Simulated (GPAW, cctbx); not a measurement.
# What bonds do to a routine refinement of Mn₃ZnC

Mn₃ZnC, cubic, space group Pm3̄m (No. 221), a = 3.868 Å. X-ray intensities were simulated from a density by PBE in GPAW (a 550 eV cutoff and 6 × 6 × 6 k-points), with known thermal motion and noise (60,000 counts for the strongest reflection, and 0.5 % on top), and then refined in cctbx with spherical atoms, as is usual. The goodness of fit tells how far the misfit exceeds the noise, for three ranges of the data; d is the spacing of the reflecting planes.

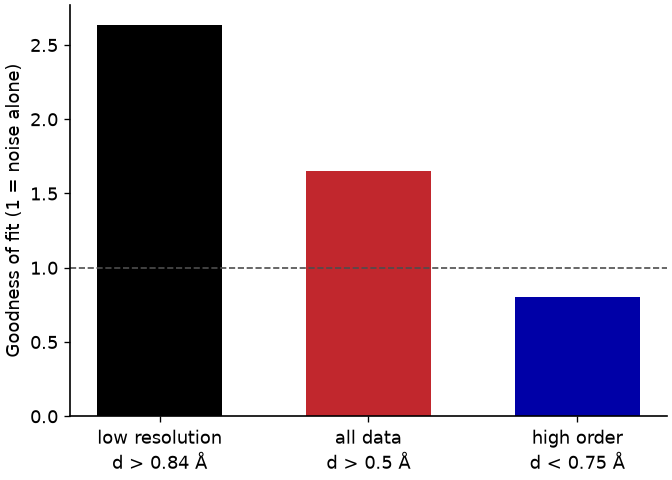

With the low-resolution data alone the goodness of fit is 2.6, with the high-order data 0.8. Electrons moved by bonding scatter mostly to low angles, and spherical atoms can't follow them there. In all three fits the displacement parameters stay within 5 % or three standard uncertainties of the true ones.

| data | unique reflections | goodness of fit | R1 (%) |
| --- | --- | --- | --- |
| low resolution | 22 | 2.64 | 0.22 |
| all data | 74 | 1.65 | 0.27 |
| high order | 46 | 0.81 | 0.29 |

Measured cost of the runs behind these results (Mn3ZnC), on shared hosts:

| program | run | level | atoms | k-mesh | cutoff | hardware | runs | wall time |
| --- | --- | --- | --- | --- | --- | --- | --- | --- |
| GPAW | SCF and density | PBE, spin-polarised | 5 | 6×6×6 | 550 eV | 4 MPI ranks of Arm Neoverse V1 | 1 | 31 s |
| cctbx | simulated reflections | – | – | – | – | 1 thread of Arm Neoverse V1 | 1 | 0.33 s |
| cctbx | refinement | – | – | – | – | 1 thread of Arm Neoverse V1 | 3 | 0.43 to 0.5 s each |

Each time is that of one step. Some steps read the files of earlier runs, which need not all be listed here.
